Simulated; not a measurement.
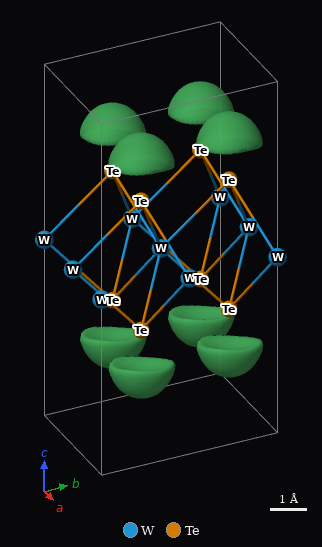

Te$_{2}$W (slab). Isosurface of the ELF at 0.75 (green), seen slightly off an axis. Only the valence region is drawn (cores and ρ < 0.01 e/Å³ removed). Sticks mark near contacts.

A point of a scan over the structure, not its minimum; PAW files of the earlier set (soft_1).

Level of theory: DFT PBE+D3(BJ), scalar-relativistic, plane waves, PAW.

**Identify the bonds, lone pairs and shells in this picture.**

The surface consists of two lobes on Te, pointing away from the bonds (lone pairs), counted in one cell of 3 atoms. Counts are for one cell; the picture repeats the cell along the surface. Along the contacts the grid gives the following. Te–W (2.70 Å): the ELF is about 0.60 at the midpoint.

**Does the calculation make it a metal, or give it a gap?**

It is gapped, with a Kohn–Sham gap of 1.3 eV on the k-point mesh, an upper bound to the gap of this method.

Run time: the PBE+D3(BJ) single point behind this (3 atoms in its input) took 16 s of wall time on one thread of Intel Xeon Platinum 8259CL (Skylake/Cascade Lake), with a peak memory of 0.52 GiB. The host was shared with other jobs. The program was a development build.
